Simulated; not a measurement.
# B2H6OSi: vertical energies of changing the electron count

What does it cost to change the electron count of B2H6OSi? Aim: vertical energies of changing the electron count, for B2H6OSi, run from a script. SMILES: BB[SiH2]O.

All numbers are computed with an electronic-structure code, driven from Python. Level of theory: PBE0+D4/def2-SVPD.

## Step 1: The structure

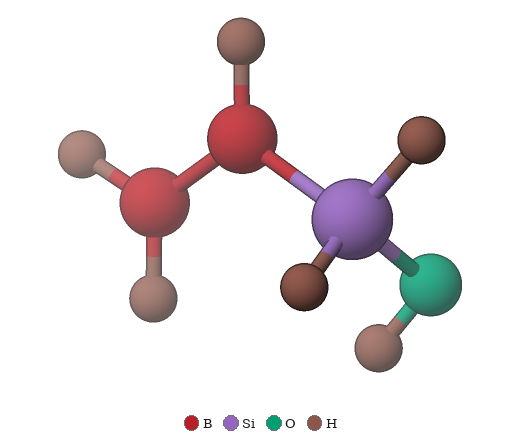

The structure that the script starts from, seen from a chosen angle (boron red, silicon purple, oxygen teal, hydrogen brown).

No structure file is read: the coordinates are typed or built in the script.

## Step 2: The script

The input, b2h6osi_ip.py:

```python
'''Vertical ionisation energy and electron affinity of B2H6OSi.'''

import dft as az


def energy(molecule, charge=0, unpaired=0):
    calc = (
        molecule.calculation()
        .basis(gaussian='def2-SVPD')
        .functional('pbe0', dispersion='d4')
    )
    if charge:
        calc = calc.charge(charge)
    if unpaired:
        calc = calc.spin('collinear', total=unpaired)
    report = calc.run().report
    if report['published_state_doubts']:
        print('  doubts:', report['published_state_doubts'])
    return report['free_energy_ev']

geometry = (
    az.Crystal.molecule()
    .atom('B', [-0.9709, 1.4524, -0.2087])
    .atom('B', [0.4824, 0.874, 0.0823])
    .atom('Si', [0.678, -1.0234, 0.3832])
    .atom('O', [0.2602, -1.8924, -0.9849])
    .atom('H', [-1.9586, 0.777, -0.2675])
    .atom('H', [-1.1521, 2.6713, -0.4111])
    .atom('H', [1.4514, 1.5954, 0.116])
    .atom('H', [-0.0448, -1.4075, 1.562])
    .atom('H', [2.1348, -1.2945, 0.6897])
    .atom('H', [-0.7972, -1.8035, -0.958])
)

# delta-SCF style differences, no relaxation
parent = energy(geometry, 0, 0)
cation = energy(geometry, 1, 1)
print(f'E(N)   = {parent:.5f} eV')
print(f'E(N-1) = {cation:.5f} eV  (1 unpaired)')
print(f'vertical ionisation energy {cation - parent:.3f} eV')
anion = energy(geometry, -1, 1)
print(f'E(N+1) = {anion:.5f} eV  (1 unpaired)')
print(f'vertical electron affinity {parent - anion:.3f} eV' + ('' if anion < parent else ' (unbound in this basis)'))
print(f'fundamental gap IP - EA = {cation + anion - 2 * parent:.3f} eV')
```

## Step 3: Running it

Command:

```sh
> python b2h6osi_ip.py
```

The log of the run:

```text
E(N)   = -11360.11016 eV
E(N-1) = -11350.52639 eV  (1 unpaired)
vertical ionisation energy 9.584 eV
E(N+1) = -11362.55168 eV  (1 unpaired)
vertical electron affinity 2.442 eV
fundamental gap IP - EA = 7.142 eV
```

It took 18 s on 1 thread of Arm Neoverse V2, shared host; peak memory 0.38 GiB.

Lines on the test bed's own set-up are left out of the output.

## Step 4: The runs side by side

The 3 runs, in the order started:

| run | system | unpaired or total moment | energy (eV) | <S²> | SCF cycles | CPU time (s) |
| --- | --- | --- | --- | --- | --- | --- |
| 1 | B2H6OSi | not set | -11360.1102 | 0.00 | 15 | 3.2 |
| 2 | B2H6OSi, charge +1 | 1 | -11350.5264 | 0.76 | 31 | 8.6 |
| 3 | B2H6OSi, charge -1 | 1 | -11362.5517 | 0.75 | 18 | 6.3 |

Totals carry meaning only in balanced differences at one level of theory.

## Step 5: Outcome

| quantity | value |
| --- | --- |
| vertical ionisation energy | 9.584 eV |
| vertical electron affinity | 2.442 eV |
| runs compared | 3 |

**Reading.** The ionisation energy is a difference of two total energies at the neutral geometry. The anion lies below the neutral molecule at this geometry. At this unrelaxed geometry removing an electron costs 9.58 eV and adding one releases 2.44 eV. The geometry is a force-field or estimated start, not a minimum of this method, and the basis set is short of its limit. All parts are taken at fixed geometry, without zero-point energy. At an unrelaxed start these energies can be a whole eV from those at the minimum, and a small affinity can change sign.
